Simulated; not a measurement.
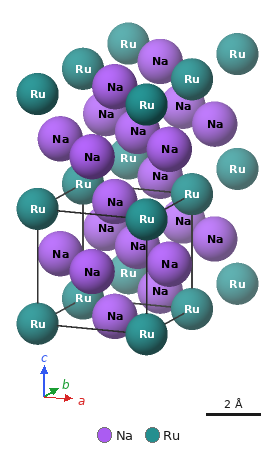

Starting structure of a crystal of Na₃Ru (built on the Cu3Au (L1_2)_221 type). The picture is a spheres-only view of the cell of the calculation, repeated 1 × 2 × 2 with one cell outlined, seen slightly off an axis.

Case: Cu3Au (L1_2) type (Pm-3m, No. 221).

The calculation used an electronic-structure code, DFT r2SCAN, scalar-relativistic, plane waves, PAW.

Input file:
```yaml
crystal:
  lattice:
    - [4.416300899, 0.0, 0.0]
    - [0.0, 4.416300899, 0.0]
    - [0.0, 0.0, 4.416300899]
  atoms:
    - { symbol: Na, position: [0.0, 0.5, 0.5] }
    - { symbol: Na, position: [0.5, 0.0, 0.5] }
    - { symbol: Na, position: [0.5, 0.5, 0.0] }
    - { symbol: Ru, position: [0.0, 0.0, 0.0] }
basis:
  ecutwfc: 500
kpoints:
  mp_grid: { grid: [10, 10, 10] }
hamiltonian:
  xc: r2scan
scf:
  occupations: { method: gaussian, width: 0.1 }
output:
  forces: true
  stress: true
  eigenvalues: true
relax:
  adjacent_minimum: "off"
  f_tol: 0.01
  max_steps: 80
  cell: { stress_tol: 0.05 }
```

Launched with:
```bash
dft run input.yaml --threads 1 --pin off --max-ram 2560MiB --backend cpu --events-out ev --progress --plain --runs-dir out
```

Predict the outcome.

Answer. After 2 accepted moves (3 points after the start) the energy has fallen by 1.5 meV per cell of the calculation. All forces vanish by symmetry, so only the cell relaxes. The pressure goes from 0.38 to 0.01 GPa. At 1 point the geometry stayed and the basis and grid were re-selected for the new cell (energy shift of 0.3 meV per cell of the calculation at most each time). No atom moves by more than 0.005 Å relative to the cell. Cell: a = b = c 4.416 → 4.437 Å (+0.5 %). Volume +1.4 %. Near-neighbour distances that change, for instance: Na1–Ru4 3.123 → 3.138 Å, Na1–Na2 3.123 → 3.138 Å. The space group stays Pm-3m (No. 221). Cost: 83 s on 1 thread of Arm Neoverse V1, on a shared host, peak memory 0.63 GiB.

The structure at the end:

```
Na Ru
1.0
     4.43712    0.00000    0.00000
     0.00000    4.43712    0.00000
     0.00000    0.00000    4.43712
Na Ru
3 1
Direct
  0.00000 0.50000 0.50000
  0.50000 0.00000 0.50000
  0.50000 0.50000 0.00000
  0.00000 0.00000 0.00000
```
